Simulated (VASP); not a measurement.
# Bands of 1T-ZrSe₂ bilayer along high-symmetry lines, by element

1T-ZrSe₂ bilayer, with a = 3.751 Å in the plane. A PBE calculation by VASP (a plane-wave cutoff of 350 eV and 9 × 9 × 1 k-points). The size of the dots shows how much of each state lies on each element, as shares of the weight projected on atoms.

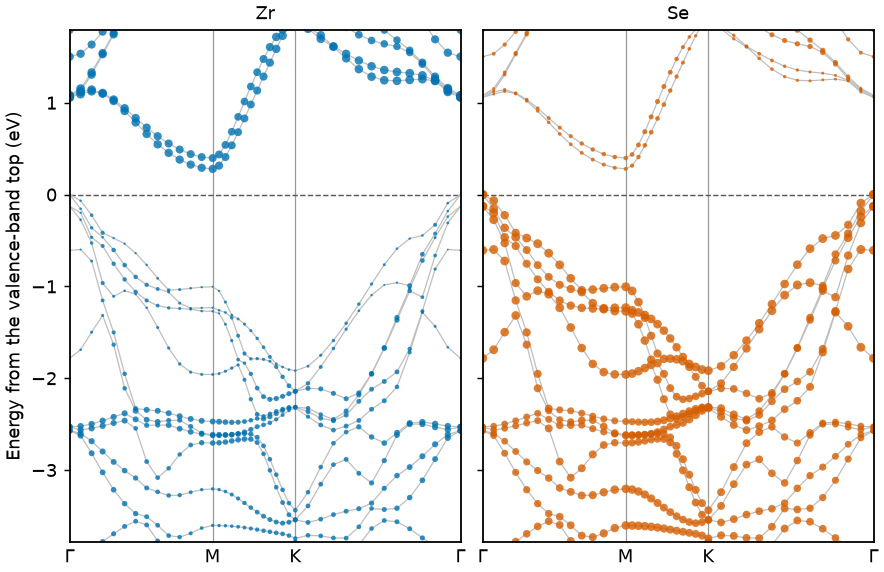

At the valence-band top, at Γ, 98 % of the weight lies on Se and 2 % on Zr. At the conduction-band bottom, at M, 81 % of the weight lies on Zr and 19 % on Se. Along this path the valence-band top lies at Γ and the conduction-band bottom at M. That makes an indirect gap of 0.28 eV. Vertical transitions start at 1.06 eV, at Γ. PBE as a rule gives too small a gap, so the measured one is probably larger. The run leaves out spin–orbit coupling, which splits some of these bands by up to a few tenths of an eV.

Run time: 78 s on 4 MPI ranks of Intel Xeon Platinum 8259CL at 2.50GHz (Skylake/Cascade Lake), shared host (VASP, SCF and bands, PBE+D3(BJ), ZrSe2, 6 atoms, k-mesh 9×9×1, cutoff 350 eV).
